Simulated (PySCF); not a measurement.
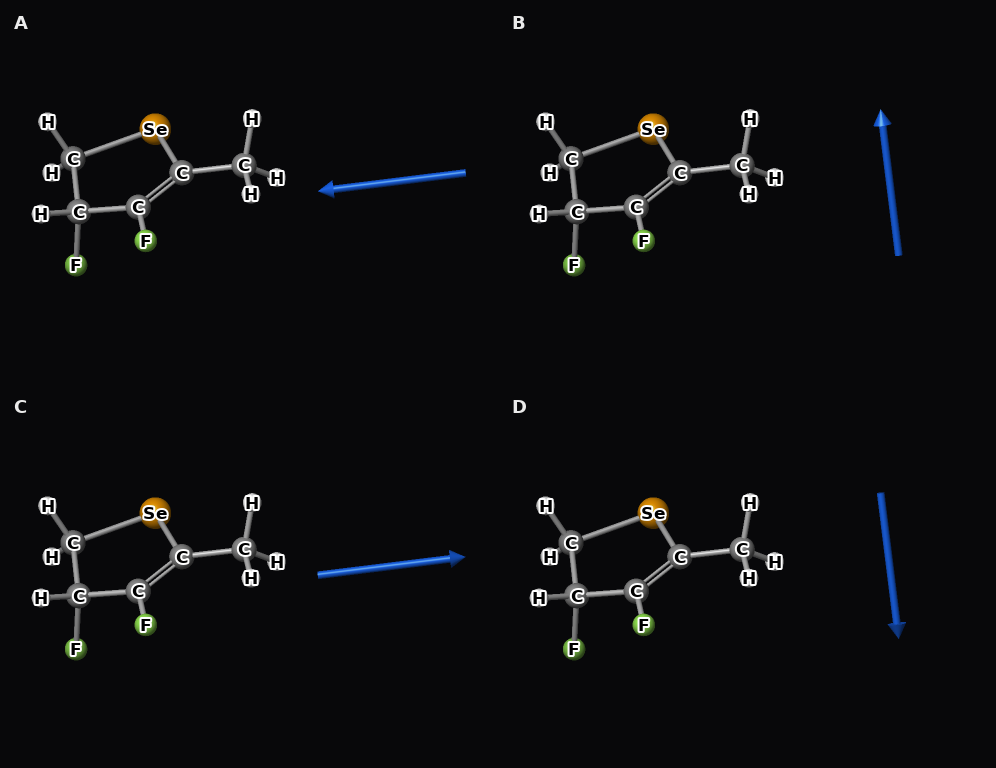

The same molecule four times, each with an arrow. The computed structure is the end point of a GFN2-xTB optimisation. No frequency run is at hand to confirm it as a minimum. Properties computed with PBE0/def2-SVPD, gas phase (PySCF 2.14.0).

> Which arrow points along the dipole moment, from the negative to the positive end?

B. The dipole moment is 2.03 D.

The geometry is semi-empirical. Around Se such bond lengths and angles can be off by a tenth of an ångström or more and by several degrees, and values that hang on the shape move with them.

Run time: the TDDFT PBE0/def2-SVPD run behind this (14 atoms in its input) took 2.1 min of wall time on one thread (processor not recorded).
